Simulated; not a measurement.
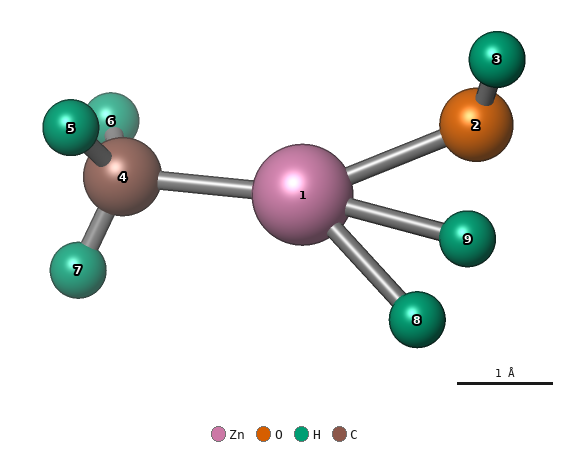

Figure 1. The input geometry (ball-and-stick view, seen at a tilt; atoms are numbered from 1 in the order of the input). Sticks mark near contacts. Bond lengths as drawn: C–H 1.10 Å, C–Zn 1.96 Å, H–O 0.97 Å, H–Zn 1.89 to 1.91 Å and O–Zn 1.98 Å.

# Molecular dynamics, with input and output: CH6OZn (part 1 of 4)

CH6OZn, computed with RKS B3LYP/def2-SVP.

It belongs to a series of runs on one base structure; here: dynamics from the highest image of the converged band. Figures and captions count atoms from 1; the log counts them from 0 in places.

### The program's output
```
Engine: dft, aarch64-unknown-linux-gnu
Functional definition: B3LYP
  parameter a0 = 0.2
  parameter ax = 0.72
  parameter ac = 0.81
  exchange = (1 - a0 - ax)*slater_x + ax*b88_x + a0*exact_x
  correlation = (1 - ac)*vwn_rpa_c + ac*lyp_c
949 factors; integrals over basis functions are off by at most 3.8e-4 eV
mean field evaluation 1: about -51580.9428 eV, gradient 7.7e1 eV
mean field evaluation 2: about -51557.9471 eV, gradient 1.3e2 eV
mean field evaluation 4: about -51592.3012 eV, gradient 8.5e0 eV
mean field evaluation 8: about -51592.5067 eV, gradient 1.1e-1 eV
mean field -51592.50674754 eV, -1895.9896523150 hartree, gradient 5.3e-5 eV, S^2 0.000000; 0 other end points of the search recorded, 0 dependent functions left out
the calculation of the forces begins
reference -51592.50699296 eV, -1895.9896613340 hartree; 25, 25 occupied and 64, 64 virtual orbitals, 949 factors
md step     0: t =     0.00 fs  T =   100.0 K  F+E_penalty+E_count = -51592.50674754 eV  E_kin = 0.090482 eV  conserved = -51592.41626554 eV  (25 SCF iters)
these checks for a lower state are left out or cut short: starts, cluster_reference, orbital_swaps, neighbouring_geometries, increment
949 factors; integrals over basis functions are off by at most 3.6e-4 eV
mean field evaluation 16: about -51592.4537 eV, gradient 6.4e-1 eV
mean field -51592.50425740 eV, -1895.9895608041 hartree, gradient 1.2e-5 eV, S^2 0.000000; 0 other end points of the search recorded, 0 dependent functions left out
the calculation of the forces begins
reference -51592.50450260 eV, -1895.9895698150 hartree; 25, 25 occupied and 64, 64 virtual orbitals, 949 factors
md step     1: t =     0.50 fs  T =    97.3 K  F+E_penalty+E_count = -51592.50425740 eV  E_kin = 0.088040 eV  conserved = -51592.41621698 eV  (25 SCF iters)
[... from here on the SCF iterations and repeated set-up lines of each step are left out, up to the last step ...]
md step     2: t =     1.00 fs  T =    89.8 K  F+E_penalty+E_count = -51592.49735076 eV  E_kin = 0.081267 eV  conserved = -51592.41608401 eV  (25 SCF iters)
md step     3: t =     1.50 fs  T =    79.8 K  F+E_penalty+E_count = -51592.48809718 eV  E_kin = 0.072176 eV  conserved = -51592.41592094 eV  (25 SCF iters)
md step     4: t =     2.00 fs  T =    69.9 K  F+E_penalty+E_count = -51592.47902915 eV  E_kin = 0.063233 eV  conserved = -51592.41579604 eV  (24 SCF iters)
md step     5: t =     2.50 fs  T =    62.3 K  F+E_penalty+E_count = -51592.47209207 eV  E_kin = 0.056336 eV  conserved = -51592.41575558 eV  (25 SCF iters)
md step     6: t =     3.00 fs  T =    57.6 K  F+E_penalty+E_count = -51592.46793599 eV  E_kin = 0.052137 eV  conserved = -51592.41579897 eV  (25 SCF iters)
md step     7: t =     3.50 fs  T =    55.3 K  F+E_penalty+E_count = -51592.46591640 eV  E_kin = 0.050032 eV  conserved = -51592.41588430 eV  (24 SCF iters)
md step     8: t =     4.00 fs  T =    53.9 K  F+E_penalty+E_count = -51592.46472102 eV  E_kin = 0.048762 eV  conserved = -51592.41595879 eV  (25 SCF iters)
md step     9: t =     4.50 fs  T =    52.2 K  F+E_penalty+E_count = -51592.46318367 eV  E_kin = 0.047197 eV  conserved = -51592.41598690 eV  (25 SCF iters)
md step    10: t =     5.00 fs  T =    49.6 K  F+E_penalty+E_count = -51592.46084987 eV  E_kin = 0.044889 eV  conserved = -51592.41596123 eV  (24 SCF iters)
md step    11: t =     5.50 fs  T =    46.7 K  F+E_penalty+E_count = -51592.45811078 eV  E_kin = 0.042214 eV  conserved = -51592.41589687 eV  (24 SCF iters)
md step    12: t =     6.00 fs  T =    44.4 K  F+E_penalty+E_count = -51592.45597453 eV  E_kin = 0.040153 eV  conserved = -51592.41582141 eV  (24 SCF iters)
md step    13: t =     6.50 fs  T =    44.1 K  F+E_penalty+E_count = -51592.45563965 eV  E_kin = 0.039877 eV  conserved = -51592.41576288 eV  (24 SCF iters)
md step    14: t =     7.00 fs  T =    46.7 K  F+E_penalty+E_count = -51592.45803726 eV  E_kin = 0.042292 eV  conserved = -51592.41574511 eV  (24 SCF iters)
md step    15: t =     7.50 fs  T =    52.7 K  F+E_penalty+E_count = -51592.46345715 eV  E_kin = 0.047678 eV  conserved = -51592.41577950 eV  (25 SCF iters)
md step    16: t =     8.00 fs  T =    61.4 K  F+E_penalty+E_count = -51592.47137836 eV  E_kin = 0.055520 eV  conserved = -51592.41585861 eV  (24 SCF iters)
md step    17: t =     8.50 fs  T =    71.4 K  F+E_penalty+E_count = -51592.48059996 eV  E_kin = 0.064645 eV  conserved = -51592.41595450 eV  (24 SCF iters)
md step    18: t =     9.00 fs  T =    81.4 K  F+E_penalty+E_count = -51592.48968276 eV  E_kin = 0.073655 eV  conserved = -51592.41602823 eV  (31 SCF iters)
md step    19: t =     9.50 fs  T =    90.1 K  F+E_penalty+E_count = -51592.49754517 eV  E_kin = 0.081495 eV  conserved = -51592.41605011 eV  (28 SCF iters)
md step    20: t =    10.00 fs  T =    97.1 K  F+E_penalty+E_count = -51592.50390485 eV  E_kin = 0.087886 eV  conserved = -51592.41601875 eV  (31 SCF iters)
md step    21: t =    10.50 fs  T =   103.1 K  F+E_penalty+E_count = -51592.50928749 eV  E_kin = 0.093325 eV  conserved = -51592.41596258 eV  (32 SCF iters)
md step    22: t =    11.00 fs  T =   109.1 K  F+E_penalty+E_count = -51592.51459351 eV  E_kin = 0.098675 eV  conserved = -51592.41591818 eV  (32 SCF iters)
md step    23: t =    11.50 fs  T =   115.7 K  F+E_penalty+E_count = -51592.52055038 eV  E_kin = 0.104648 eV  conserved = -51592.41590207 eV  (31 SCF iters)
md step    24: t =    12.00 fs  T =   123.3 K  F+E_penalty+E_count = -51592.52746348 eV  E_kin = 0.111562 eV  conserved = -51592.41590110 eV  (31 SCF iters)
md step    25: t =    12.50 fs  T =   132.1 K  F+E_penalty+E_count = -51592.53540033 eV  E_kin = 0.119510 eV  conserved = -51592.41588991 eV  (31 SCF iters)
md step    26: t =    13.00 fs  T =   142.2 K  F+E_penalty+E_count = -51592.54456167 eV  E_kin = 0.128706 eV  conserved = -51592.41585580 eV  (31 SCF iters)
md step    27: t =    13.50 fs  T =   154.4 K  F+E_penalty+E_count = -51592.55547840 eV  E_kin = 0.139670 eV  conserved = -51592.41580824 eV  (31 SCF iters)
md step    28: t =    14.00 fs  T =   169.2 K  F+E_penalty+E_count = -51592.56887919 eV  E_kin = 0.153109 eV  conserved = -51592.41577032 eV  (32 SCF iters)
md step    29: t =    14.50 fs  T =   187.4 K  F+E_penalty+E_count = -51592.58534435 eV  E_kin = 0.169581 eV  conserved = -51592.41576303 eV  (31 SCF iters)
md step    30: t =    15.00 fs  T =   209.1 K  F+E_penalty+E_count = -51592.60498021 eV  E_kin = 0.189186 eV  conserved = -51592.41579459 eV  (25 SCF iters)
md step    31: t =    15.50 fs  T =   233.7 K  F+E_penalty+E_count = -51592.62728806 eV  E_kin = 0.211431 eV  conserved = -51592.41585742 eV  (32 SCF iters)
md step    32: t =    16.00 fs  T =   260.1 K  F+E_penalty+E_count = -51592.65128016 eV  E_kin = 0.235348 eV  conserved = -51592.41593171 eV  (31 SCF iters)
md step    33: t =    16.50 fs  T =   287.1 K  F+E_penalty+E_count = -51592.67579499 eV  E_kin = 0.259804 eV  conserved = -51592.41599082 eV  (31 SCF iters)
md step    34: t =    17.00 fs  T =   313.8 K  F+E_penalty+E_count = -51592.69991623 eV  E_kin = 0.283906 eV  conserved = -51592.41601036 eV  (31 SCF iters)
md step    35: t =    17.50 fs  T =   339.7 K  F+E_penalty+E_count = -51592.72335775 eV  E_kin = 0.307380 eV  conserved = -51592.41597773 eV  (30 SCF iters)
md step    36: t =    18.00 fs  T =   365.5 K  F+E_penalty+E_count = -51592.74665092 eV  E_kin = 0.330747 eV  conserved = -51592.41590381 eV  (30 SCF iters)
md step    37: t =    18.50 fs  T =   392.5 K  F+E_penalty+E_count = -51592.77096806 eV  E_kin = 0.355142 eV  conserved = -51592.41582569 eV  (30 SCF iters)
md step    38: t =    19.00 fs  T =   421.9 K  F+E_penalty+E_count = -51592.79753742 eV  E_kin = 0.381742 eV  conserved = -51592.41579540 eV  (27 SCF iters)
md step    39: t =    19.50 fs  T =   454.2 K  F+E_penalty+E_count = -51592.82684622 eV  E_kin = 0.410996 eV  conserved = -51592.41585032 eV  (30 SCF iters)
md step    40: t =    20.00 fs  T =   488.6 K  F+E_penalty+E_count = -51592.85808504 eV  E_kin = 0.442103 eV  conserved = -51592.41598222 eV  (30 SCF iters)
md step    41: t =    20.50 fs  T =   522.9 K  F+E_penalty+E_count = -51592.88927954 eV  E_kin = 0.473146 eV  conserved = -51592.41613378 eV  (30 SCF iters)
md step    42: t =    21.00 fs  T =   554.7 K  F+E_penalty+E_count = -51592.91815046 eV  E_kin = 0.501918 eV  conserved = -51592.41623251 eV  (30 SCF iters)
md step    43: t =    21.50 fs  T =   582.4 K  F+E_penalty+E_count = -51592.94319812 eV  E_kin = 0.526960 eV  conserved = -51592.41623834 eV  (30 SCF iters)
md step    44: t =    22.00 fs  T =   605.8 K  F+E_penalty+E_count = -51592.96430996 eV  E_kin = 0.548144 eV  conserved = -51592.41616600 eV  (30 SCF iters)
md step    45: t =    22.50 fs  T =   626.1 K  F+E_penalty+E_count = -51592.98255586 eV  E_kin = 0.566489 eV  conserved = -51592.41606645 eV  (30 SCF iters)
md step    46: t =    23.00 fs  T =   644.8 K  F+E_penalty+E_count = -51592.99943723 eV  E_kin = 0.583450 eV  conserved = -51592.41598754 eV  (31 SCF iters)
md step    47: t =    23.50 fs  T =   663.3 K  F+E_penalty+E_count = -51593.01615750 eV  E_kin = 0.600207 eV  conserved = -51592.41595001 eV  (31 SCF iters)
md step    48: t =    24.00 fs  T =   682.3 K  F+E_penalty+E_count = -51593.03328092 eV  E_kin = 0.617330 eV  conserved = -51592.41595136 eV  (31 SCF iters)
md step    49: t =    24.50 fs  T =   701.5 K  F+E_penalty+E_count = -51593.05074921 eV  E_kin = 0.634768 eV  conserved = -51592.41598156 eV  (32 SCF iters)
md step    50: t =    25.00 fs  T =   720.6 K  F+E_penalty+E_count = -51593.06803579 eV  E_kin = 0.652005 eV  conserved = -51592.41603126 eV  (31 SCF iters)
md step    51: t =    25.50 fs  T =   738.5 K  F+E_penalty+E_count = -51593.08430828 eV  E_kin = 0.668219 eV  conserved = -51592.41608885 eV  (32 SCF iters)
md step    52: t =    26.00 fs  T =   754.3 K  F+E_penalty+E_count = -51593.09862646 eV  E_kin = 0.682489 eV  conserved = -51592.41613735 eV  (31 SCF iters)
md step    53: t =    26.50 fs  T =   767.1 K  F+E_penalty+E_count = -51593.11022164 eV  E_kin = 0.694065 eV  conserved = -51592.41615624 eV  (32 SCF iters)
md step    54: t =    27.00 fs  T =   776.6 K  F+E_penalty+E_count = -51593.11880468 eV  E_kin = 0.702671 eV  conserved = -51592.41613380 eV  (31 SCF iters)
md step    55: t =    27.50 fs  T =   783.2 K  F+E_penalty+E_count = -51593.12473797 eV  E_kin = 0.708662 eV  conserved = -51592.41607586 eV  (31 SCF iters)
md step    56: t =    28.00 fs  T =   787.9 K  F+E_penalty+E_count = -51593.12894614 eV  E_kin = 0.712944 eV  conserved = -51592.41600253 eV  (26 SCF iters)
md step    57: t =    28.50 fs  T =   792.1 K  F+E_penalty+E_count = -51593.13260384 eV  E_kin = 0.716666 eV  conserved = -51592.41593736 eV  (24 SCF iters)
md step    58: t =    29.00 fs  T =   796.7 K  F+E_penalty+E_count = -51593.13676669 eV  E_kin = 0.720869 eV  conserved = -51592.41589800 eV  (25 SCF iters)
md step    59: t =    29.50 fs  T =   802.6 K  F+E_penalty+E_count = -51593.14207463 eV  E_kin = 0.726177 eV  conserved = -51592.41589755 eV  (25 SCF iters)
md step    60: t =    30.00 fs  T =   809.6 K  F+E_penalty+E_count = -51593.14852568 eV  E_kin = 0.732580 eV  conserved = -51592.41594582 eV  (25 SCF iters)
md step    61: t =    30.50 fs  T =   817.1 K  F+E_penalty+E_count = -51593.15534417 eV  E_kin = 0.739310 eV  conserved = -51592.41603376 eV  (25 SCF iters)
md step    62: t =    31.00 fs  T =   823.4 K  F+E_penalty+E_count = -51593.16114088 eV  E_kin = 0.745016 eV  conserved = -51592.41612508 eV  (31 SCF iters)
md step    63: t =    31.50 fs  T =   827.0 K  F+E_penalty+E_count = -51593.16448184 eV  E_kin = 0.748310 eV  conserved = -51592.41617185 eV  (25 SCF iters)
md step    64: t =    32.00 fs  T =   827.2 K  F+E_penalty+E_count = -51593.16462126 eV  E_kin = 0.748476 eV  conserved = -51592.41614485 eV  (25 SCF iters)
md step    65: t =    32.50 fs  T =   824.3 K  F+E_penalty+E_count = -51593.16192279 eV  E_kin = 0.745861 eV  conserved = -51592.41606145 eV  (24 SCF iters)
md step    66: t =    33.00 fs  T =   819.7 K  F+E_penalty+E_count = -51593.15764031 eV  E_kin = 0.741674 eV  conserved = -51592.41596603 eV  (25 SCF iters)
md step    67: t =    33.50 fs  T =   814.9 K  F+E_penalty+E_count = -51593.15322441 eV  E_kin = 0.737315 eV  conserved = -51592.41590905 eV  (25 SCF iters)
md step    68: t =    34.00 fs  T =   810.8 K  F+E_penalty+E_count = -51593.14954775 eV  E_kin = 0.733630 eV  conserved = -51592.41591779 eV  (25 SCF iters)
md step    69: t =    34.50 fs  T =   807.3 K  F+E_penalty+E_count = -51593.14648108 eV  E_kin = 0.730498 eV  conserved = -51592.41598354 eV  (24 SCF iters)
md step    70: t =    35.00 fs  T =   803.4 K  F+E_penalty+E_count = -51593.14303048 eV  E_kin = 0.726966 eV  conserved = -51592.41606493 eV  (25 SCF iters)
md step    71: t =    35.50 fs  T =   797.8 K  F+E_penalty+E_count = -51593.13797610 eV  E_kin = 0.721867 eV  conserved = -51592.41610913 eV  (25 SCF iters)
md step    72: t =    36.00 fs  T =   789.8 K  F+E_penalty+E_count = -51593.13068080 eV  E_kin = 0.714599 eV  conserved = -51592.41608213 eV  (24 SCF iters)
md step    73: t =    36.50 fs  T =   779.8 K  F+E_penalty+E_count = -51593.12159240 eV  E_kin = 0.705597 eV  conserved = -51592.41599491 eV  (24 SCF iters)
md step    74: t =    37.00 fs  T =   769.4 K  F+E_penalty+E_count = -51593.11205743 eV  E_kin = 0.696154 eV  conserved = -51592.41590354 eV  (24 SCF iters)
md step    75: t =    37.50 fs  T =   759.9 K  F+E_penalty+E_count = -51593.10347339 eV  E_kin = 0.687603 eV  conserved = -51592.41587058 eV  (24 SCF iters)
md step    76: t =    38.00 fs  T =   752.0 K  F+E_penalty+E_count = -51593.09634379 eV  E_kin = 0.680426 eV  conserved = -51592.41591729 eV  (24 SCF iters)
md step    77: t =    38.50 fs  T =   744.9 K  F+E_penalty+E_count = -51593.08997127 eV  E_kin = 0.673971 eV  conserved = -51592.41600047 eV  (27 SCF iters)
md step    78: t =    39.00 fs  T =   737.2 K  F+E_penalty+E_count = -51593.08309931 eV  E_kin = 0.667053 eV  conserved = -51592.41604668 eV  (24 SCF iters)
md step    79: t =    39.50 fs  T =   728.3 K  F+E_penalty+E_count = -51593.07502235 eV  E_kin = 0.659014 eV  conserved = -51592.41600796 eV  (24 SCF iters)
md step    80: t =    40.00 fs  T =   718.8 K  F+E_penalty+E_count = -51593.06632102 eV  E_kin = 0.650426 eV  conserved = -51592.41589551 eV  (24 SCF iters)
md step    81: t =    40.50 fs  T =   710.6 K  F+E_penalty+E_count = -51593.05871244 eV  E_kin = 0.642945 eV  conserved = -51592.41576715 eV  (24 SCF iters)
md step    82: t =    41.00 fs  T =   705.7 K  F+E_penalty+E_count = -51593.05417601 eV  E_kin = 0.638487 eV  conserved = -51592.41568898 eV  (23 SCF iters)
md step    83: t =    41.50 fs  T =   705.4 K  F+E_penalty+E_count = -51593.05392313 eV  E_kin = 0.638221 eV  conserved = -51592.41570211 eV  (24 SCF iters)
md step    84: t =    42.00 fs  T =   709.5 K  F+E_penalty+E_count = -51593.05774543 eV  E_kin = 0.641940 eV  conserved = -51592.41580571 eV  (24 SCF iters)
md step    85: t =    42.50 fs  T =   716.2 K  F+E_penalty+E_count = -51593.06401623 eV  E_kin = 0.648057 eV  conserved = -51592.41595875 eV  (24 SCF iters)
md step    86: t =    43.00 fs  T =   723.1 K  F+E_penalty+E_count = -51593.07033958 eV  E_kin = 0.654247 eV  conserved = -51592.41609301 eV  (24 SCF iters)
md step    87: t =    43.50 fs  T =   727.8 K  F+E_penalty+E_count = -51593.07462974 eV  E_kin = 0.658490 eV  conserved = -51592.41613989 eV  (24 SCF iters)
md step    88: t =    44.00 fs  T =   729.6 K  F+E_penalty+E_count = -51593.07619194 eV  E_kin = 0.660131 eV  conserved = -51592.41606130 eV  (24 SCF iters)
md step    89: t =    44.50 fs  T =   729.8 K  F+E_penalty+E_count = -51593.07625504 eV  E_kin = 0.660366 eV  conserved = -51592.41588933 eV  (24 SCF iters)
md step    90: t =    45.00 fs  T =   731.4 K  F+E_penalty+E_count = -51593.07746024 eV  E_kin = 0.661740 eV  conserved = -51592.41572010 eV  (24 SCF iters)
md step    91: t =    45.50 fs  T =   736.9 K  F+E_penalty+E_count = -51593.08238523 eV  E_kin = 0.666724 eV  conserved = -51592.41566095 eV  (23 SCF iters)
md step    92: t =    46.00 fs  T =   747.3 K  F+E_penalty+E_count = -51593.09191913 eV  E_kin = 0.676163 eV  conserved = -51592.41575570 eV  (23 SCF iters)
md step    93: t =    46.50 fs  T =   761.1 K  F+E_penalty+E_count = -51593.10460572 eV  E_kin = 0.688654 eV  conserved = -51592.41595185 eV  (23 SCF iters)
md step    94: t =    47.00 fs  T =   775.1 K  F+E_penalty+E_count = -51593.11743831 eV  E_kin = 0.701299 eV  conserved = -51592.41613979 eV  (23 SCF iters)
md step    95: t =    47.50 fs  T =   786.1 K  F+E_penalty+E_count = -51593.12752194 eV  E_kin = 0.711295 eV  conserved = -51592.41622693 eV  (23 SCF iters)
md step    96: t =    48.00 fs  T =   792.8 K  F+E_penalty+E_count = -51593.13349523 eV  E_kin = 0.717308 eV  conserved = -51592.41618728 eV  (31 SCF iters)
md step    97: t =    48.50 fs  T =   795.6 K  F+E_penalty+E_count = -51593.13596210 eV  E_kin = 0.719904 eV  conserved = -51592.41605852 eV  (24 SCF iters)
md step    98: t =    49.00 fs  T =   796.9 K  F+E_penalty+E_count = -51593.13692839 eV  E_kin = 0.721018 eV  conserved = -51592.41591009 eV  (24 SCF iters)
md step    99: t =    49.50 fs  T =   799.0 K  F+E_penalty+E_count = -51593.13872057 eV  E_kin = 0.722913 eV  conserved = -51592.41580786 eV  (24 SCF iters)
md step   100: t =    50.00 fs  T =   803.6 K  F+E_penalty+E_count = -51593.14294549 eV  E_kin = 0.727156 eV  conserved = -51592.41578948 eV  (27 SCF iters)
md step   101: t =    50.50 fs  T =   811.3 K  F+E_penalty+E_count = -51593.14989380 eV  E_kin = 0.734041 eV  conserved = -51592.41585318 eV  (24 SCF iters)
md step   102: t =    51.00 fs  T =   820.7 K  F+E_penalty+E_count = -51593.15857048 eV  E_kin = 0.742609 eV  conserved = -51592.41596110 eV  (24 SCF iters)
md step   103: t =    51.50 fs  T =   830.3 K  F+E_penalty+E_count = -51593.16729397 eV  E_kin = 0.751237 eV  conserved = -51592.41605745 eV  (24 SCF iters)
md step   104: t =    52.00 fs  T =   838.2 K  F+E_penalty+E_count = -51593.17455769 eV  E_kin = 0.758459 eV  conserved = -51592.41609885 eV  (24 SCF iters)
md step   105: t =    52.50 fs  T =   843.9 K  F+E_penalty+E_count = -51593.17968679 eV  E_kin = 0.763606 eV  conserved = -51592.41608126 eV  (24 SCF iters)
md step   106: t =    53.00 fs  T =   847.6 K  F+E_penalty+E_count = -51593.18292415 eV  E_kin = 0.766892 eV  conserved = -51592.41603255 eV  (24 SCF iters)
md step   107: t =    53.50 fs  T =   849.9 K  F+E_penalty+E_count = -51593.18500166 eV  E_kin = 0.769012 eV  conserved = -51592.41598971 eV  (24 SCF iters)
md step   108: t =    54.00 fs  T =   851.7 K  F+E_penalty+E_count = -51593.18657431 eV  E_kin = 0.770601 eV  conserved = -51592.41597296 eV  (23 SCF iters)
md step   109: t =    54.50 fs  T =   853.1 K  F+E_penalty+E_count = -51593.18790347 eV  E_kin = 0.771923 eV  conserved = -51592.41598015 eV  (24 SCF iters)
md step   110: t =    55.00 fs  T =   854.2 K  F+E_penalty+E_count = -51593.18888620 eV  E_kin = 0.772891 eV  conserved = -51592.41599485 eV  (23 SCF iters)
md step   111: t =    55.50 fs  T =   854.6 K  F+E_penalty+E_count = -51593.18930030 eV  E_kin = 0.773300 eV  conserved = -51592.41600045 eV  (23 SCF iters)
md step   112: t =    56.00 fs  T =   854.4 K  F+E_penalty+E_count = -51593.18905968 eV  E_kin = 0.773069 eV  conserved = -51592.41599042 eV  (23 SCF iters)
```

The B3LYP/def2-SVP dynamics run behind this (9 atoms in its input) needed 5.3 min (wall time) on 2 threads of Arm Neoverse V2, with a peak memory of 0.17 GiB. The command was `dft run input.yaml --threads 2 --pin off --max-ram 3072MiB --backend cpu --events-out ev --progress --plain --runs-dir out`. The host was shared, so the time is rough. The program was a development build.
